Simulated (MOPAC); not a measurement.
**C2H7NSSi (SMILES C=CS[SiH2]N): PM6-DH2(8 orbitals) (COSMO ε = 2, active occupied 4, ci PECI, electric field (0, 0, -0.5) V/angstrom, root 1)**

Aim: the energy difference between two shapes of C2H7NSSi at PM6-DH2(8 orbitals) (COSMO ε = 2, active occupied 4, ci PECI, electric field (0, 0, -0.5) V/angstrom, root 1), from 2 runs. 

The results are computed with MOPAC 23.2.5.

2 further runs of the same task are left out: 2 set aside as unsound or not needed.

**1. The structure to begin with**

C2H7NSSi has 12 atoms, charge 0, and is taken as a singlet. SMILES: `C=CS[SiH2]N`. Geometry: a rough force-field guess. This is one conformer, not always the lowest.

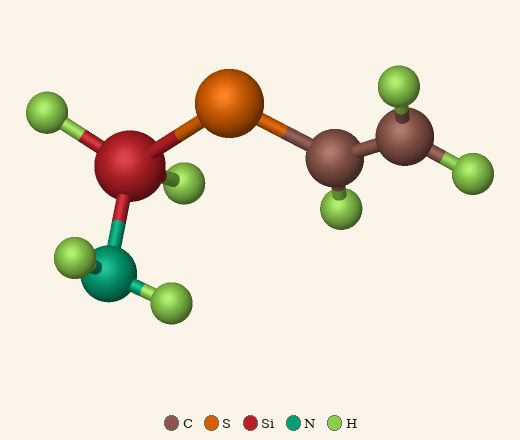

Viewed from a chosen angle; carbon brown, sulfur orange, silicon red, nitrogen teal, hydrogen green.

**2. The vertical excitations at PM6-DH2(8 orbitals) (COSMO ε = 2, active occupied 4, ci PECI, electric field (0, 0, -0.5) V/angstrom, root 1)**

input.mop reads:

```
FIELD=(0,0,-0.5) PECI C.I.=(8,4) MECI 1SCF RSOLV=3.0 EPS=2 PM6-DH2 AUX(PRECISION=9) THREADS=1
PM6-DH2 excited

C     0.000000  0    0.000000  0    0.000000  0   0   0   0
C     1.291879  1    0.000000  0    0.000000  0   1   0   0
S     1.702612  1  120.286610  1    0.000000  0   2   1   0
Si    2.190579  1  108.116760  1 -177.018420  1   3   2   1
N     1.723365  1  101.870310  1   73.174930  1   4   3   2
H     1.106906  1  122.394820  1  175.726620  1   1   2   3
H     1.114003  1  114.014920  1  171.680910  1   1   6   2
H     1.072404  1  121.905390  1   -6.288620  1   2   1   6
H     1.481630  1  107.210110  1  110.712240  1   4   5   3
H     1.409553  1  117.120840  1 -126.363440  1   4   9   5
H     1.026116  1  108.897510  1 -166.392050  1   5   4  10
H     1.039451  1  105.272900  1 -111.459070  1   5  11   4
```

Command:

```sh
$ mopac input.mop
```

input.out:

```text
MOPAC v23.2.5
PM6-DH2 CALCULATION RESULTS
[...]
           Empirical Formula: C2 H7 N S Si  =    12 atoms
      MOLECULAR POINT GROUP   :   C1
[...]
          *                 WARNING                   *
          *                                           *
[...]
          *              END OF WARNING               *
          *                                           *
[...]
     SCF FIELD WAS ACHIEVED
[...]
          FINAL HEAT OF FORMATION =          7.87901 KCAL/MOL =      32.96579 KJ/MOL
          VAN DER WAALS AREA      =        181.20 SQUARE ANGSTROMS
          DIELECTRIC ENERGY       =         -0.16518 EV
          COSMO AREA              =        181.20 SQUARE ANGSTROMS
          COSMO VOLUME            =        169.20 CUBIC ANGSTROMS
          IONIZATION POTENTIAL    =          8.933505 EV          STATE:   1 SINGLET A
          HOMO LUMO ENERGIES (EV) =         -8.934 -0.323
          NO. OF FILLED LEVELS    =         15
          MOLECULAR WEIGHT        =        105.2295         POINT GROUP:  C1
[...]
                             CARTESIAN COORDINATES
   1    C        0.000000000     0.000000000     0.000000000
   2    C        1.291879000     0.000000000     0.000000000
   3    S        2.150550218     1.470228336     0.000000000
   4   Si        4.289466561     1.009852797    -0.108294024
   5    N        4.460002357     0.500611993    -1.745846548
   6    H       -0.593025397    -0.932046822    -0.069645484
   7    H       -0.607281123     0.930651948    -0.078097850
   8    H        1.858664030    -0.909824252     0.032014063
   9    H        4.484724700    -0.185472333     0.745110657
  10    H        5.088137601     2.136957437     0.172061750
  11    H        3.708225813    -0.161506784    -1.967983439
  12    H        4.249282753     1.351572647    -2.304345962
[...]
              NET ATOMIC CHARGES AND DIPOLE CONTRIBUTIONS
  ATOM NO.   TYPE          CHARGE      No. of ELECS.   s-Pop       p-Pop       d-Pop
    1          C          -0.324963        4.3250     1.12052     3.20445
    2          C          -0.138775        4.1388     1.10077     3.03800
    3          S          -0.394454        6.3945     1.90425     4.37632     0.11389
    4         Si           0.502873        3.4971     1.14931     1.54140     0.80642
    5          N          -0.669898        5.6699     1.58887     4.08103
    6          H           0.166010        0.8340     0.83399
    7          H           0.171032        0.8290     0.82897
    8          H           0.163921        0.8361     0.83608
    9          H           0.036091        0.9639     0.96391
   10          H           0.014117        0.9859     0.98588
   11          H           0.243068        0.7569     0.75693
   12          H           0.230979        0.7690     0.76902
 DIPOLE           X         Y         Z       TOTAL
 POINT-CHG.     1.732    -1.228     0.548     2.193
 HYBRID        -1.812     0.414    -0.546     1.937
 SUM           -0.080    -0.814     0.003     0.818
[...]
 * JOB ENDED NORMALLY *
[...]
```

Wall time 0.06 s (1 thread of Arm Neoverse N1, shared host).

The roots found:

| excited state | energy (eV) | label |
| --- | --- | --- |
| 1 | 2.534 | triplet |
| 2 | 2.848 | singlet |
| 3 | 3.055 | triplet |
| 4 | 3.289 | triplet |
| 5 | 3.580 | singlet |
| 6 | 4.016 | singlet |
| 7 | 4.183 | singlet |
| 8 | 4.491 | triplet |
| 9 | 4.529 | singlet |
| 10 | 4.679 | triplet |
| 11 | 4.966 | singlet |
| 12 | 5.071 | triplet |
| 13 | 5.106 | singlet |
| 14 | 5.839 | triplet |
| 15 | 6.005 | singlet |
| 16 | 6.036 | triplet |
| 17 | 6.172 | singlet |
| 18 | 6.282 | singlet |
| 19 | 6.422 | triplet |
| 20 | 6.518 | triplet |

**3. The distorted shape**

input.mop reads:

```
PECI C.I.=(8,4) FIELD=(0,0,-0.5) 1SCF MECI EPS=2 RSOLV=3.0 PM6-DH2 THREADS=1 AUX(PRECISION=6)
excited of C2H7NSSi

C     0.000000  0    0.000000  0    0.000000  0   0   0   0
C     1.308281  1    0.000000  0    0.000000  0   1   0   0
S     1.944443  1  123.464440  1    0.000000  0   2   1   0
Si    2.162696  1  102.400110  1 -168.375980  1   3   2   1
N     1.888660  1   99.993180  1   76.873120  1   4   3   2
H     0.956313  1  121.027040  1  173.493880  1   1   2   3
H     1.079913  1  110.745940  1 -162.662280  1   1   6   2
H     1.220694  1  126.083380  1   12.143000  1   2   1   6
H     1.379572  1  105.915520  1  114.032290  1   4   5   3
H     1.227009  1  122.956130  1  169.953570  1   4   9   8
H     0.679371  1  108.837740  1 -154.662970  1   5   4  10
H     1.147544  1   93.711510  1 -102.535810  1   5  11   4
```

Command:

```sh
$ mopac input.mop
```

input.out, shortened:

```text
MOPAC v23.2.5
PM6-DH2 CALCULATION RESULTS
[...]
           Empirical Formula: C2 H7 N S Si  =    12 atoms
      MOLECULAR POINT GROUP   :   C1
[...]
          *                 WARNING                   *
          *                                           *
[...]
     SCF FIELD WAS ACHIEVED
[...]
          FINAL HEAT OF FORMATION =         96.90180 KCAL/MOL =     405.43714 KJ/MOL
          VAN DER WAALS AREA      =        187.59 SQUARE ANGSTROMS
          DIELECTRIC ENERGY       =         -0.19134 EV
          COSMO AREA              =        187.59 SQUARE ANGSTROMS
          COSMO VOLUME            =        178.52 CUBIC ANGSTROMS
          IONIZATION POTENTIAL    =          9.361054 EV          STATE:   1 SINGLET A
          HOMO LUMO ENERGIES (EV) =         -9.361 -0.634
          NO. OF FILLED LEVELS    =         15
          MOLECULAR WEIGHT        =        105.2295         POINT GROUP:  C1
[...]
                             CARTESIAN COORDINATES
   1    C        0.000000000     0.000000000     0.000000000
   2    C        1.308281000     0.000000000     0.000000000
   3    S        2.380484470     1.622109213     0.000000000
   4   Si        4.362524640     0.868689493    -0.425593089
[...]
              NET ATOMIC CHARGES AND DIPOLE CONTRIBUTIONS
  ATOM NO.   TYPE          CHARGE      No. of ELECS.   s-Pop       p-Pop       d-Pop
    1          C          -0.392849        4.3928     1.09939     3.29346
    2          C           0.020984        3.9790     1.16626     2.81276
    3          S          -0.472621        6.4726     1.92588     4.45233     0.09441
    4         Si           0.603645        3.3964     1.12459     1.51565     0.75611
    5          N          -0.656621        5.6566     1.57759     4.07903
    6          H           0.157443        0.8426     0.84256
    7          H           0.194802        0.8052     0.80520
    8          H           0.174584        0.8254     0.82542
    9          H           0.012777        0.9872     0.98722
   10          H          -0.008228        1.0082     1.00823
   11          H           0.153893        0.8461     0.84611
   12          H           0.212192        0.7878     0.78781
 DIPOLE           X         Y         Z       TOTAL
 POINT-CHG.     1.588    -1.817     1.539     2.862
 HYBRID        -2.136     0.949     0.163     2.343
 SUM           -0.548    -0.868     1.702     1.988
[...]
 * JOB ENDED NORMALLY *
[...]
```

Run time: 0.06 s. Hardware: 1 thread of Arm Neoverse N1, shared host.

The roots found:

| excited state | energy (eV) | label |
| --- | --- | --- |
| 1 | 2.409 | triplet |
| 2 | 2.643 | singlet |
| 3 | 3.081 | triplet |
| 4 | 3.204 | triplet |
| 5 | 3.412 | singlet |
| 6 | 3.649 | singlet |
| 7 | 3.968 | triplet |
| 8 | 4.318 | singlet |
| 9 | 4.698 | singlet |
| 10 | 4.814 | triplet |
| 11 | 4.742 | triplet |
| 12 | 4.803 | singlet |
| 13 | 4.881 | singlet |
| 14 | 5.083 | triplet |
| 15 | 5.267 | singlet |
| 16 | 5.255 | singlet |
| 17 | 5.278 | triplet |
| 18 | 5.640 | triplet |
| 19 | 5.927 | singlet |
| 20 | 6.089 | triplet |

**4. Outcome**

At PM6-DH2(8 orbitals) (COSMO ε = 2, active occupied 4, ci PECI, electric field (0, 0, -0.5) V/angstrom, root 1):

| quantity | value |
| --- | --- |
| first shape: dipole moment | 0.82 D |
| first shape: HOMO–LUMO gap | 8.61 eV |
| first shape: heat of formation | 7.9 kcal/mol |
| first shape: lowest excitation energy within this active space | 2.53 eV |
| distorted shape: dipole moment | 1.99 D |
| distorted shape: HOMO–LUMO gap | 8.73 eV |
| distorted shape: heat of formation | 96.9 kcal/mol |
| distorted shape: lowest excitation energy within this active space | 2.41 eV |
| energy change with the atoms displaced | 3.860 eV |

With the atoms displaced the energy rises by 3.86 eV (372 kJ/mol). The first shape isn't relaxed at this level, so the change isn't measured from a minimum.
